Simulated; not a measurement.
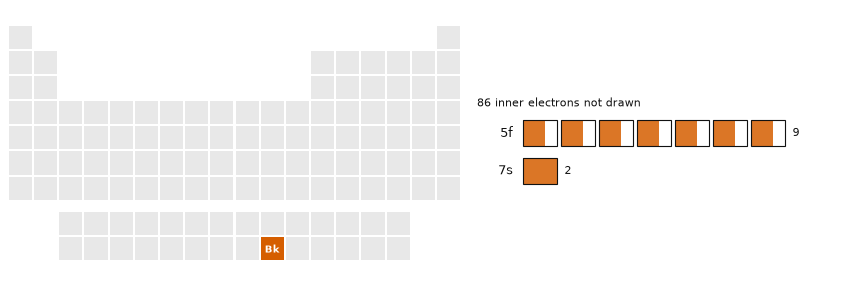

**Figure 1.** Left, the place of berkelium in the periodic table; right, the outer shells as the input fills them: a box for each of the 2l + 1 orbitals, shaded by the share of the shell that is filled, with the electron count at the right.

**Bk: atomic calculation**

Atomic berkelium (Bk) in the configuration [Rn] 5f9 7s2 (5f5/2: 6, 5f7/2: 3). Computed at this level: Dirac Kohn-Sham, PBEsol, spin-unpolarised, spherical densities, finite nucleus (the in-house radial solver).

Output:
```
1s1/2   1   2.0000       -4838.31379933
2s1/2   1   2.0000        -922.26828681
2p1/2   1   2.0000        -892.23715946
2p3/2   1   4.0000        -708.72831045
3s1/2   1   2.0000        -236.67209676
3p1/2   1   2.0000        -222.68269847
3p3/2   1   4.0000        -179.81803810
3d3/2   1   4.0000        -157.59034481
3d5/2   1   6.0000        -149.16376566
4s1/2   1   2.0000         -62.06876695
4p1/2   1   2.0000         -55.60520000
4p3/2   1   4.0000         -44.12994318
4d3/2   1   4.0000         -33.84149416
4d5/2   1   6.0000         -31.77120771
4f5/2   1   6.0000         -18.21488831
4f7/2   1   8.0000         -17.65158611
5s1/2   1   2.0000         -14.04839136
5p1/2   1   2.0000         -11.42633189
5p3/2   1   4.0000          -8.53492887
5d3/2   1   4.0000          -4.68248971
5d5/2   1   6.0000          -4.25248466
5f5/2   1   6.0000          -0.15059402
5f7/2   1   3.0000          -0.09761141
6s1/2   1   2.0000          -1.97998866
6p1/2   1   2.0000          -1.21335326
6p3/2   1   4.0000          -0.76947229
7s1/2   1   2.0000          -0.14581763
Etot -32191.559948805356
Ekin 40584.14106841765
Encl -84179.16603490038
Eh 11924.519610162744
Exc -521.0545924853727
err 2.2653328526871626e-09
it 16
```

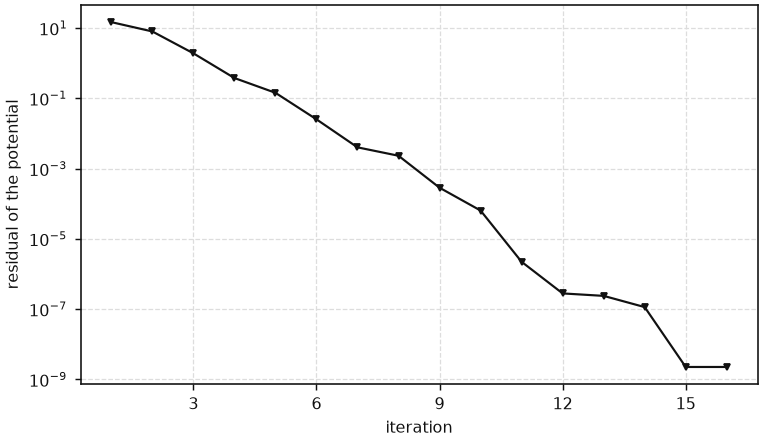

**Figure 2.** Convergence: residual of the potential against the iteration. The residual falls almost steadily, with no more than small rises or pauses. It goes from 15 to 2.3×10⁻⁹ in 16 steps.

Input:
```
Z 97
configuration [Rn] 5f9 7s2
relativity Dirac
functional pbe_sol,pbe_sol
spin unpolarised
j_filling energy
nucleus finite rms 5.8153 fm
c 137.035999084
mesh_step 0.05
max_iterations 67
```

Energies in input and log are in hartree, lengths in bohr (the nuclear radius in fm).

Launched within a batch (the task file carries these settings):
```bash
python <driver script> task.json out
```

What the run reported:

```tsv
quantity	value
outcome	converged
total energy	−32191.5599 hartree
kinetic energy	40584.1411 hartree
electron–nucleus energy	−84179.1660 hartree
Hartree energy	11924.5196 hartree
exchange–correlation energy	−521.054592 hartree
radius at density 0.001 e/bohr³	5.12 bohr
SCF iterations	16
hardware	1 thread of Arm Neoverse V1, 23 GiB of memory available, shared host
```

What is odd here:

A numerical setting was moved from its usual value: mesh step h = 0.05. The program ran to the end. Its total energy differs from that of the same run with the usual input (−32191.56050 hartree) by +0.00055 hartree, a small shift.

Run times: of two timed runs behind this, the shorter needed 0.05 s of wall time and the longer 0.23 s, on one thread of Arm Neoverse V1. The machines were shared with other jobs.
